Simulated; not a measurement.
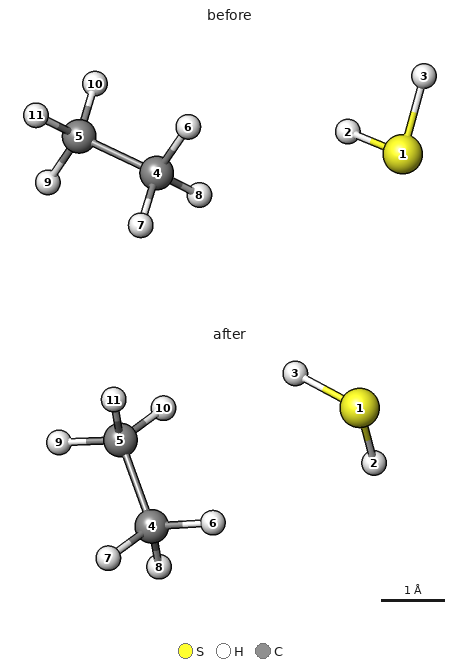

The structure of C2H8S (coarse preliminary run) before (top) and after (bottom) a relaxation, at one scale.

Style: ball-and-stick. Shown at a tilt.

The calculation used RKS PBE-D4/def2-SVP. (force threshold 0.03 eV/Å; at most 250 steps)

Question: Summarise the run.

Answer: The largest move after the best rigid fit is that of H3, 2.22 Å. Largest moves by element: H 2.22 Å, S 1.28 Å, C 0.73 Å. Among the contacts that change: S1–H2 1.327 → 1.361 Å, C4–H6 1.088 → 1.109 Å, C4–C5 1.521 → 1.528 Å. Over 33 accepted moves (38 points after the start) the energy falls by 0.138 eV. The largest force component goes from 1.2 to 0.024 eV/Å. The line search rejected the trial steps at points 5, 13, 19, 20, 26 of the run. The forces were under the threshold at step 9, but the run went on from there.

Limits of the set-up: the start holds two separate molecules, 2.6 Å apart at their closest, whose relative position is a soft coordinate.

The run behind this (11 atoms in its input) took 25 s on 4 threads of Arm Neoverse V2. The command was `dft run in.yaml --threads 4 --pin off --events-out ev --progress --plain --max-ram 9574MiB`. The host was shared, so the time is rough. The program was a development build.
